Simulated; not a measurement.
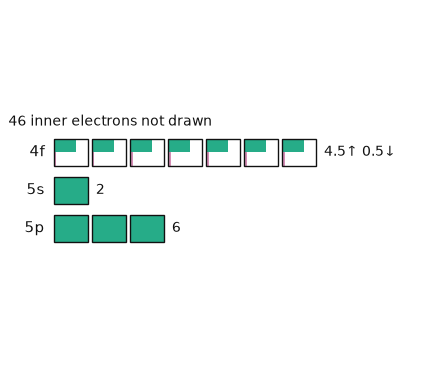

*The outer shells as the input fills them: a box for each of the 2l + 1 orbitals, shaded by the share of the shell that is filled, up spin in the upper half and down spin in the lower, with the electron count at the right.*

**Run report: Sm³⁺, atomic calculation**

System: the Sm³⁺ ion in the configuration [Xe] 4f5 (4f: 4.5 up, 0.5 down).
Method: scalar-relativistic Kohn-Sham, BLYP, spin-polarised, spherical densities, finite nucleus (the in-house radial solver).

**The input**
```
Z 62
configuration [Xe] 4f4.5 4f0.5
relativity scalar-relativistic
functional b88,lyp
spin polarised
nucleus finite rms 5.0819 fm
c 137.035999084
```

Energies in input and log are in hartree, lengths in bohr (the nuclear radius in fm).

Hardware: 1 CPU thread, shared host.

**Output**
```
1s      1   1.0000       -1716.51118486
2s      1   1.0000        -281.45717702
2p      1   3.0000        -251.22456455
3s      1   1.0000         -62.59103100
3p      1   3.0000         -53.13883796
3d      1   5.0000         -40.32552576
4s      1   1.0000         -13.39965130
4p      1   3.0000         -10.28786813
4d      1   5.0000          -5.91944274
4f      1   4.5000          -1.22843497
5s      1   1.0000          -2.63216013
5p      1   3.0000          -1.85058340
1s      2   1.0000       -1716.51118862
2s      2   1.0000        -281.45632949
2p      2   3.0000        -251.22399131
3s      2   1.0000         -62.54116872
3p      2   3.0000         -53.08927696
3d      2   5.0000         -40.28722962
4s      2   1.0000         -13.27391453
4p      2   3.0000         -10.16291288
4d      2   5.0000          -5.79634829
4f      2   0.5000          -1.12017354
5s      2   1.0000          -2.56782532
5p      2   3.0000          -1.80223190
Etot -10425.932982598879
Ekin 11143.894533380473
Encl -25312.937156144057
Eh 3978.296945896831
Exc -235.18730573212613
err 4.2164699908233886e-09
it 16
```

**Orbitals**

| orbital | occupation | energy (eV) | ⟨r⟩ (bohr) | outer maximum (bohr) |
| --- | --- | --- | --- | --- |
| 1s down | 1 | −46708.6 | 0.02274 | 0.0145 |
| 1s up | 1 | −46708.6 | 0.02274 | 0.0145 |
| 2s up | 1 | −7658.8 | 0.09701 | 0.0822 |
| 2s down | 1 | −7658.8 | 0.09701 | 0.0822 |
| 2p up | 3 | −6836.2 | 0.08547 | 0.0663 |
| 2p down | 3 | −6836.2 | 0.08547 | 0.0663 |
| 3s up | 1 | −1703.2 | 0.2550 | 0.234 |
| 3s down | 1 | −1701.8 | 0.2549 | 0.234 |
| 3p up | 3 | −1446.0 | 0.2534 | 0.229 |
| 3p down | 3 | −1444.6 | 0.2532 | 0.229 |
| 3d up | 5 | −1097.3 | 0.2311 | 0.188 |
| 3d down | 5 | −1096.3 | 0.2309 | 0.188 |
| 4s up | 1 | −364.623 | 0.5785 | 0.539 |
| 4s down | 1 | −361.202 | 0.5784 | 0.539 |
| 4p up | 3 | −279.947 | 0.6121 | 0.562 |
| 4p down | 3 | −276.547 | 0.6121 | 0.562 |
| 4d up | 5 | −161.076 | 0.6675 | 0.586 |
| 4d down | 5 | −157.727 | 0.6683 | 0.586 |
| 5s up | 1 | −71.625 | 1.371 | 1.24 |
| 5s down | 1 | −69.874 | 1.384 | 1.25 |
| 5p up | 3 | −50.357 | 1.578 | 1.40 |
| 5p down | 3 | −49.041 | 1.598 | 1.41 |
| 4f up | 4.5 | −33.427 | 0.8974 | 0.604 |
| 4f down | 0.5 | −30.481 | 0.9234 | 0.606 |

**Slater integrals of the outer shells (hartree)**

```tsv
integral	value
F0(4f,4f)	1.0353
F2(4f,4f)	0.4873
F4(4f,4f)	0.3047
F6(4f,4f)	0.2189
F0(4f,5p)	0.6784
F2(4f,5p)	0.2426
G2(4f,5p)	0.1305
G4(4f,5p)	0.1005
F0(4f,5s)	0.7550
G3(4f,5s)	0.1497
F0(5p,5p)	0.5704
F2(5p,5p)	0.3083
F0(5p,5s)	0.6077
G1(5p,5s)	0.4078
```

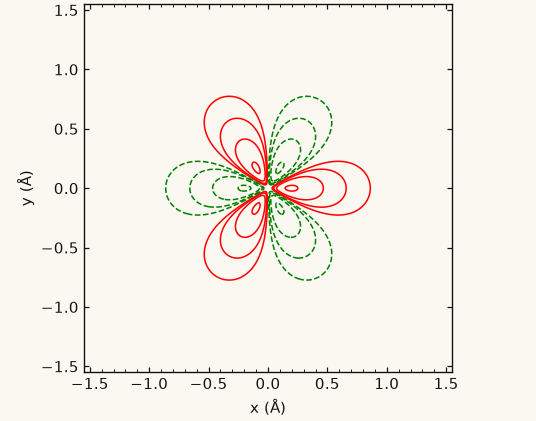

*The 4f(x(x²−3y²)) orbital of up spin. In the xy plane through the nucleus, contours of ψ are drawn, solid for positive and dashed for negative values, each about twice the one before. (1 bohr = 0.529 Å.) The radial function comes from the spherical calculation and is multiplied by a real spherical harmonic; the overall sign is chosen so that the largest lobe of P(r) is positive; at the scalar-relativistic level it is the large component.*

It has three nodal planes that hold the z axis and no radial node. The maximum of P² lies at 0.604 bohr, ⟨r⟩ = 0.897 bohr, 90 % of the charge lies within 1.52 bohr, and the eigenvalue is −33.4 eV, with 4.5 electrons in the shell for this spin.

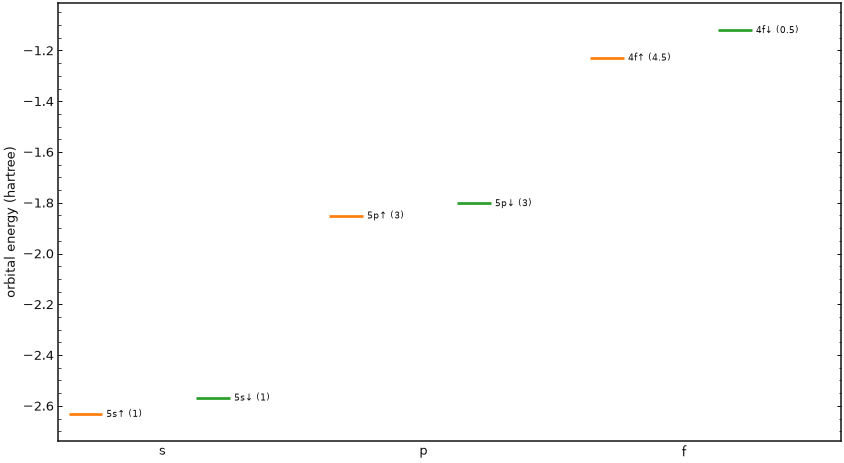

*The outer levels are drawn by angular momentum (occupations in brackets, up spins at the left of each column and down spins at the right).*

The highest occupied level is 4f down at −1.12 hartree. From the top down the occupied levels run 4f down (−1.12 hartree), 4f up (−1.23 hartree), 5p down (−1.80 hartree), 5p up (−1.85 hartree), 5s down (−2.57 hartree), 5s up (−2.63 hartree). The largest exchange splitting (down less up) among the shells drawn in both spins is that of 4f, 0.108 hartree.

**Summary**

```
                       quantity                value
                        outcome            converged
                   total energy  −10425.9330 hartree
                 kinetic energy   11143.8945 hartree
        electron–nucleus energy  −25312.9372 hartree
                 Hartree energy    3978.2969 hartree
    exchange–correlation energy  −235.187306 hartree
radius at density 0.001 e/bohr³            3.33 bohr
                 SCF iterations                   16
```

Cost: the run behind this took 0.24 s of wall time on one thread (processor not recorded).
